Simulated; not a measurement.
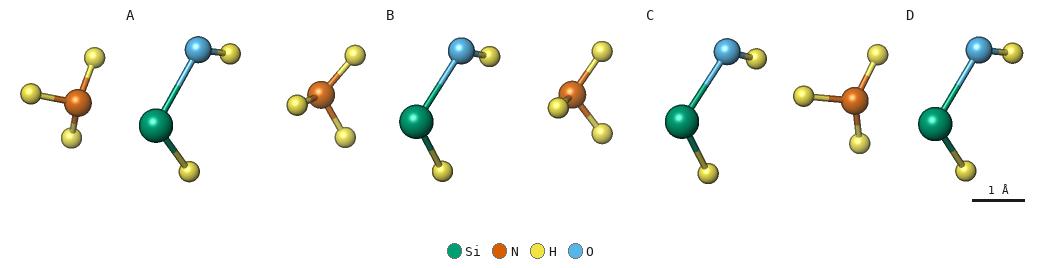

4 geometries from one relaxation of SiNH$_{5}$O, in shuffled order. Style: ball-and-stick. Shown at a tilt.

The run was meant to prepare an end point of a later path (reaction) calculation, from a guessed geometry; whether the relaxed structure still is that end point isn't judged here.

The calculation used RKS revPBE-D4/def2-SVP. (no spin polarisation; force threshold 0.03 eV/Å; at most 50 steps)

### Put them in the order of the run, from the start to the converged end.

C, B, D, A. They are steps 0, 5, 10, 18, at +0.607 eV, +0.566 eV, +0.303 eV relative to the last. The largest move after the best rigid fit is that of the N atom, 0.68 Å. By element the largest moves are N 0.68 Å, H 0.34 Å, Si 0.20 Å, O 0.18 Å. Some distances before and after: N–Si 3.012 → 2.175 Å, O–Si 1.709 → 1.743 Å, H–N 1.043 → 1.029 Å. Over 17 accepted moves (18 points after the start) the energy falls by 0.607 eV. Largest force component: 0.67 eV/Å at the start, 0.018 eV/Å at the end. The line search rejected the trial step at point 13 of the run, counted from 0. Cost: 24 s on 1 thread of Intel(R) Xeon(R) Platinum 8488C (Sapphire Rapids), with other jobs on the host, peak memory 0.15 GiB.

Limits of the set-up: the start holds two separate molecules, 2.6 Å apart at their closest, whose relative position is a soft coordinate.
